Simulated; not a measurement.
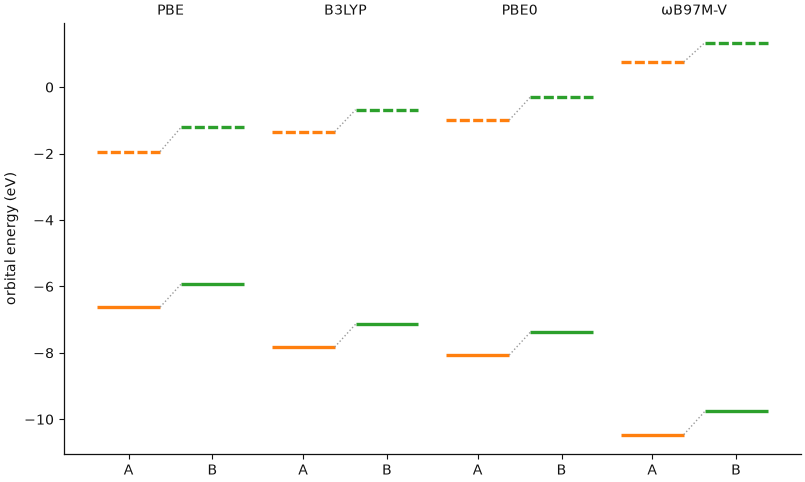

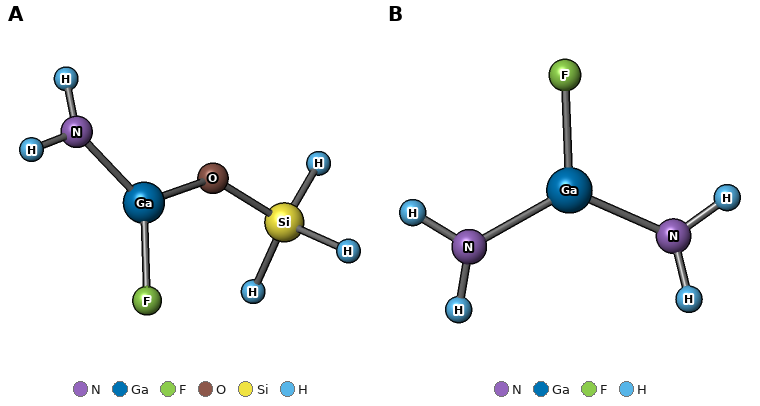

One change: A, GaSiNH₅OF (SMILES [NH2][Ga]([F])[O][SiH3]), becomes B, GaN₂H₄F (SMILES [NH2][Ga]([NH2])[F]). SiH₃O (bound through O) on Ga is replaced by NH₂. HOMO (solid) and LUMO (dashed) computed in def2-TZVPP at PBE0-D4/def2-TZVP geometries, both minima by their frequencies, gas phase. Empty levels above zero depend strongly on the basis.

Question: What does the change do to HOMO and LUMO?

Answer: PBE: the HOMO rises by 0.69 eV, the LUMO rises by 0.73 eV, and the separation goes from 4.68 to 4.72 eV. B3LYP: the HOMO rises by 0.69 eV, the LUMO rises by 0.66 eV, and the separation goes from 6.48 to 6.46 eV. PBE0: the HOMO rises by 0.68 eV, the LUMO rises by 0.69 eV, and the separation goes from 7.07 to 7.08 eV. ωB97M-V: the HOMO rises by 0.70 eV, the LUMO rises by 0.58 eV, and the separation goes from 11.22 to 11.10 eV.

Question: Do the functionals agree on the effect?

Answer: They agree on the direction for both levels; the HOMO shift lies between 0.68 and 0.70 eV and the LUMO shift between 0.58 and 0.73 eV, while the separations themselves differ by up to 6.5 eV between functionals.

Note: one conformer of each flexible molecule.
